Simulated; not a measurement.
# Relaxation around Si on the B site in BAs

Si on the B site in BAs, a crystal with space group F4̄3m: charge state +1, in a supercell of 54 atoms. The atoms were relaxed with r²SCAN.

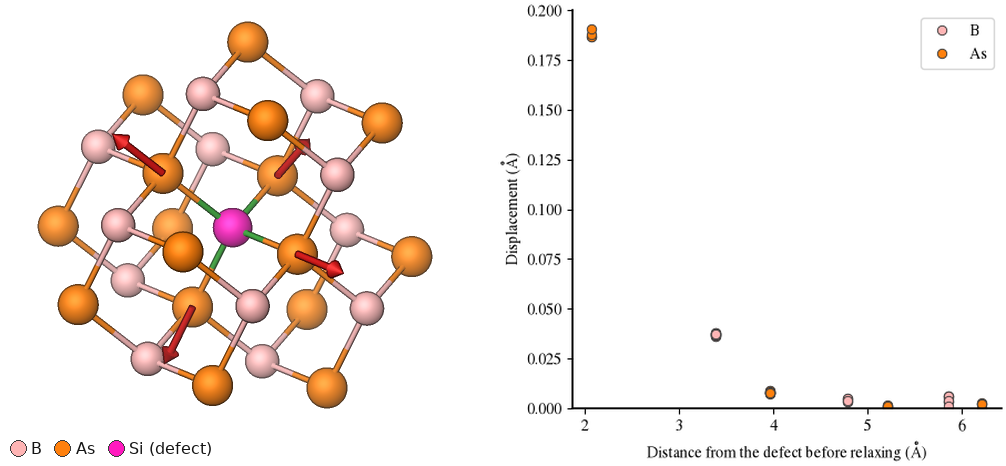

Left: the surroundings of the defect before relaxing, with arrows 8 times as long as the displacements. Right: how far each other atom moves.

The nearest neighbours of the Si atom are four As. Their distance from it grows from 2.07 to 2.26 Å on average. The largest displacement of another atom is 0.19 Å; beyond 5.1 Å, half the shortest distance between a defect and its periodic image, no atom moves by more than 0.01 Å.

Measured cost: 5.4 min on 4 threads of Arm Neoverse V1, shared host (relaxation of atoms, r2SCAN, SiB26As27, 54 atoms, charge +1, k-mesh 2×2×2, cutoff 500 eV).
